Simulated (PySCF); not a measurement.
CH$_{3}$ClOZn: energy and gradient calculation

CH$_{3}$ClOZn, SMILES [OH][Zn][CH2]Cl, computed with B3LYP/6-31G*, RKS (PySCF 2.14.0).

The geometry comes from this level: PBE0-D4/def2-TZVP. Figures and captions count atoms from 1; the log counts them from 0 in places.

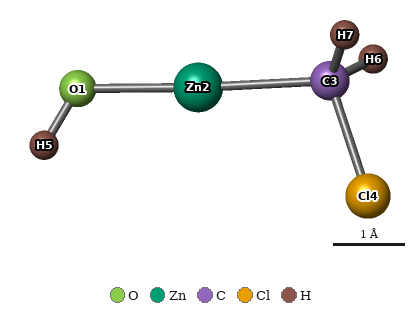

Fig. 1: The structure (ball-and-stick view, seen at a tilt; atoms are numbered from 1 in the order of the input). Sticks mark near contacts. Bond lengths as drawn: C–Cl 1.80 Å, C–H 1.09 Å, C–Zn 1.93 Å, H–O 0.96 Å and O–Zn 1.77 Å.

Input file (input.py):
```python
# [OH][Zn][CH2]Cl
from pyscf import gto, dft

system = gto.Mole()
system.atom = '''
O     -0.953200     2.141200    -0.925300
Zn    -0.184900     0.699100    -0.237400
C      0.724700    -0.827500     0.521200
Cl    -0.294500    -2.279700     0.231000
H     -1.849800     2.039600    -1.247800
H      1.691800    -1.022500     0.060100
H      0.865900    -0.750200     1.598300
'''
system.charge = 0
system.spin = 0
system.cart = True
system.max_memory = 1860
system.verbose = 3
system.basis = '6-31g*'
system.build()

mf = dft.RKS(system)
mf.xc = 'b3lyp'
mf.grids.level = 5
mf.conv_tol = 1e-10
mf.kernel()
if not mf.converged:
    mf = mf.newton().run(mf.mo_coeff, mf.mo_occ)

etot = mf.e_tot
print(f'total energy: {etot:.8f} hartree')
grad = mf.nuc_grad_method().kernel()
mf.analyze()
```

Run on 1 thread of Arm Neoverse V1, 24 GiB of memory available, shared host.

Command:
```bash
OMP_NUM_THREADS=1 python input.py
```

Log:
```
converged SCF energy = -2354.46404716102
total energy: -2354.46404716 hartree
--------------- RKS gradients ---------------
         x                y                z
0 O    -0.0144497948     0.0089514092    -0.0080202808
1 Zn     0.0021097673    -0.0041600236     0.0018100252
2 C    -0.0002127926    -0.0172807355     0.0029830807
3 Cl     0.0069562466     0.0101984633     0.0019109167
4 H     0.0088341479     0.0012447408     0.0031671188
5 H    -0.0019921520     0.0006486990    -0.0002761190
6 H    -0.0012431005     0.0003937027    -0.0015678717
----------------------------------------------
**** MO energy ****
MO #1   energy= -347.275619157515  occ= 2
MO #2   energy= -101.535798927988  occ= 2
MO #3   energy= -42.2450067038402  occ= 2
MO #4   energy= -37.229248728041   occ= 2
MO #5   energy= -37.2288226884171  occ= 2
MO #6   energy= -37.2282991712779  occ= 2
MO #7   energy= -19.1229070745051  occ= 2
MO #8   energy= -10.2315986354962  occ= 2
MO #9   energy= -9.45218884876991  occ= 2
MO #10  energy= -7.21611776444981  occ= 2
MO #11  energy= -7.20633348867826  occ= 2
MO #12  energy= -7.20623391339219  occ= 2
MO #13  energy= -4.81903864223285  occ= 2
MO #14  energy= -3.21058769391242  occ= 2
MO #15  energy= -3.20893413286659  occ= 2
MO #16  energy= -3.20829106331436  occ= 2
MO #17  energy= -0.947143657776259 occ= 2
MO #18  energy= -0.846223768630992 occ= 2
MO #19  energy= -0.657553742788053 occ= 2
MO #20  energy= -0.513319369746141 occ= 2
MO #21  energy= -0.481205132872066 occ= 2
MO #22  energy= -0.475571819478522 occ= 2
MO #23  energy= -0.465928648951125 occ= 2
MO #24  energy= -0.465833202068227 occ= 2
MO #25  energy= -0.435955037478232 occ= 2
MO #26  energy= -0.424379437383305 occ= 2
MO #27  energy= -0.40373472963357  occ= 2
MO #28  energy= -0.36859698152773  occ= 2
MO #29  energy= -0.307523946808081 occ= 2
MO #30  energy= -0.296366761835643 occ= 2
MO #31  energy= -0.279980464166233 occ= 2
MO #32  energy= -0.265056814416417 occ= 2
MO #33  energy= -0.0247199633147755 occ= 0
MO #34  energy= -0.015468900604205 occ= 0
MO #35  energy= 0.00145604936528792 occ= 0
MO #36  energy= 0.0490359158982629 occ= 0
MO #37  energy= 0.068984865852286  occ= 0
MO #38  energy= 0.126279871084197  occ= 0
MO #39  energy= 0.142363283844048  occ= 0
MO #40  energy= 0.169327117033707  occ= 0
MO #41  energy= 0.192061185107975  occ= 0
MO #42  energy= 0.224079609254941  occ= 0
MO #43  energy= 0.248762289226884  occ= 0
MO #44  energy= 0.426197549395756  occ= 0
MO #45  energy= 0.43141624113183   occ= 0
MO #46  energy= 0.469609110570334  occ= 0
MO #47  energy= 0.475902773721924  occ= 0
MO #48  energy= 0.529190337482876  occ= 0
MO #49  energy= 0.568309513129009  occ= 0
MO #50  energy= 0.57503091165663   occ= 0
MO #51  energy= 0.656050420088356  occ= 0
MO #52  energy= 0.843529054760197  occ= 0
MO #53  energy= 0.85640279768178   occ= 0
MO #54  energy= 0.899040110466371  occ= 0
MO #55  energy= 0.900767719328306  occ= 0
MO #56  energy= 0.912967387683101  occ= 0
MO #57  energy= 0.916543212982215  occ= 0
MO #58  energy= 0.939451135339625  occ= 0
MO #59  energy= 1.00302715790474   occ= 0
MO #60  energy= 1.01124454208996   occ= 0
MO #61  energy= 1.04520934724773   occ= 0
MO #62  energy= 1.13428297449767   occ= 0
MO #63  energy= 1.15925331903839   occ= 0
MO #64  energy= 1.19859451176069   occ= 0
MO #65  energy= 1.28744506352218   occ= 0
MO #66  energy= 1.33576773289601   occ= 0
MO #67  energy= 1.35698500956232   occ= 0
MO #68  energy= 1.61379767380157   occ= 0
MO #69  energy= 1.64841786438297   occ= 0
MO #70  energy= 1.65583754673498   occ= 0
MO #71  energy= 1.67090528386977   occ= 0
MO #72  energy= 1.71288756267622   occ= 0
MO #73  energy= 1.76540151787357   occ= 0
MO #74  energy= 1.78891748248138   occ= 0
MO #75  energy= 2.04702275973293   occ= 0
MO #76  energy= 2.05153112040111   occ= 0
MO #77  energy= 2.1340411029365    occ= 0
MO #78  energy= 2.16431311791484   occ= 0
MO #79  energy= 2.2029758332294    occ= 0
MO #80  energy= 2.27936369309905   occ= 0
MO #81  energy= 2.29661475021018   occ= 0
MO #82  energy= 2.31072224456683   occ= 0
MO #83  energy= 2.32397302879179   occ= 0
MO #84  energy= 2.32483652050449   occ= 0
MO #85  energy= 2.36452835635149   occ= 0
MO #86  energy= 2.46939672136283   occ= 0
MO #87  energy= 2.67543880802667   occ= 0
MO #88  energy= 2.70092745560325   occ= 0
MO #89  energy= 2.81408778406873   occ= 0
MO #90  energy= 3.27143023066948   occ= 0
MO #91  energy= 3.75688189322163   occ= 0
MO #92  energy= 4.17617040859522   occ= 0
MO #93  energy= 4.3355468574731    occ= 0
MO #94  energy= 47.3155589556947   occ= 0
 ** Mulliken atomic charges  **
charge of    0O =     -0.93831
charge of    1Zn =      1.13083
charge of    2C =     -0.60617
charge of    3Cl =     -0.14493
charge of    4H =      0.31275
charge of    5H =      0.12300
charge of    6H =      0.12283
Dipole moment(X, Y, Z, Debye):  0.23844,  0.37080,  0.30704
```

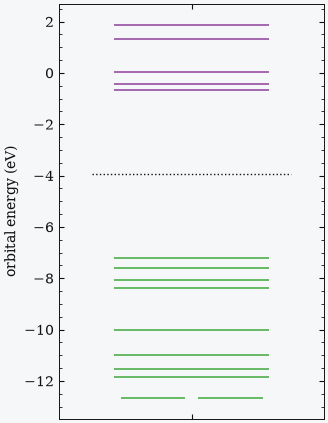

Fig. 2: Orbital energies near the frontier; the dotted line parts filled from empty levels, and levels within 0.02 eV of each other stand side by side. Highest filled −7.21 eV, lowest empty −0.67 eV, 6.54 eV apart.

Results in brief:

```csv
quantity,value
outcome,converged
total energy,−2354.464047 hartree
basis functions,94
largest force,0.966 eV/Å
HOMO,−7.21 eV
LUMO,−0.67 eV
dipole moment,0.54 D
wall time,39 s
peak memory,0.95 GiB
```
